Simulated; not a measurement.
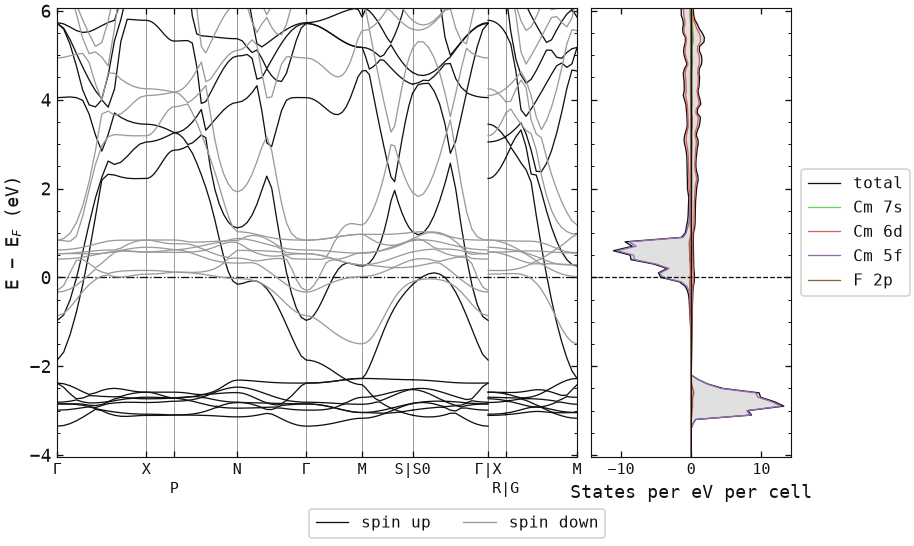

Band structure and density of states of CmF$_{2}$, space group I4/mmm (No. 139), 3 atoms in the cell, MoSi2 type. DFT LDA, scalar-relativistic, plane waves, PAW, spin-polarised, 14×14×14 k mesh, 420 eV cutoff, Gaussian smearing of 0.05 eV. Energies are counted from the Fermi level. The partial curves are projected on Löwdin-orthogonalised atomic shells. Spin-down states are drawn negative.

A metal: 2 spin-up and 3 spin-down bands cross the Fermi level along this path. At Γ the nearest levels lie 0.29 eV below and 0.41 eV above the Fermi level. The density of states at the Fermi level isn't well fixed here: it changes fast, and within 0.3 eV it runs from 0.79 to 5.7 per eV and cell. The two spin channels differ: the cell has a net moment of 6.6 μB, with spin up in the majority.

The run may have settled in a state above the lowest, so this need not be the ground state. The structure was built from a prototype or by substitution, so it need not be a known phase. Spin-orbit coupling is left out, which matters for Cm.

The run behind this (3 atoms in its input, 2 SCF iterations) took 45 s (wall time) on 4 threads of Arm Neoverse N1, with a peak memory of 1.1 GiB. The command was `dft run input.yaml --threads 4 --pin off --max-ram 4096MiB --backend cpu --events-out ev --progress --plain --runs-dir out`. The host was shared with other jobs. The program was a development build.
